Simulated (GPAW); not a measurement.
# Eigenchannels: C₂ in line between two Pd chains

The transmission of C₂ in line between two Pd chains is taken apart here into eigenchannels, independent ways through the junction (PBE in GPAW, DZP basis). They are numbered by size at each energy, so that one number can stand for different waves at different energies. Both spins are treated alike.

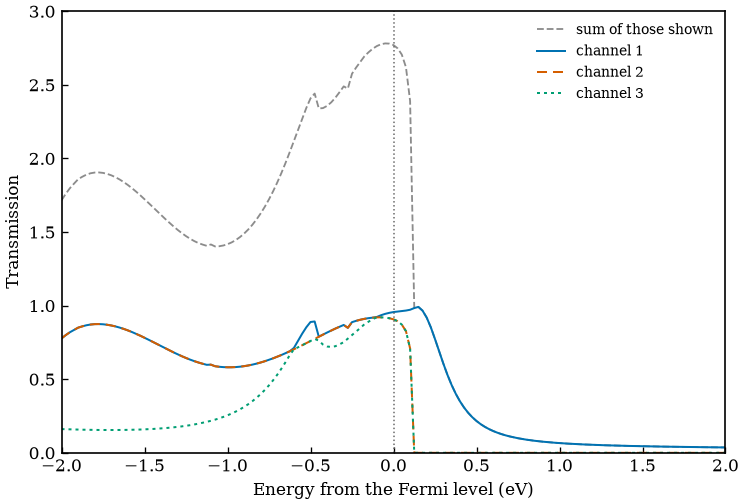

At the Fermi level channel 1, channel 2 and channel 3 pass 0.96, 0.91 and 0.91 of an electron wave for each spin. In this window channel 2 passes more than a tenth only up to 0.10 eV. The leads are straight, evenly spaced chains, which a free chain of such atoms needn't be.

Unless a measurement is named, the values are calculated.

The run (GPAW, transmission, PBE, LCAO, Pd8C, 18 atoms, k-mesh 1×1×2, basis dzp, transverse mesh 1×1) took 6.4 min on 1 thread of Arm Neoverse V1, shared host.
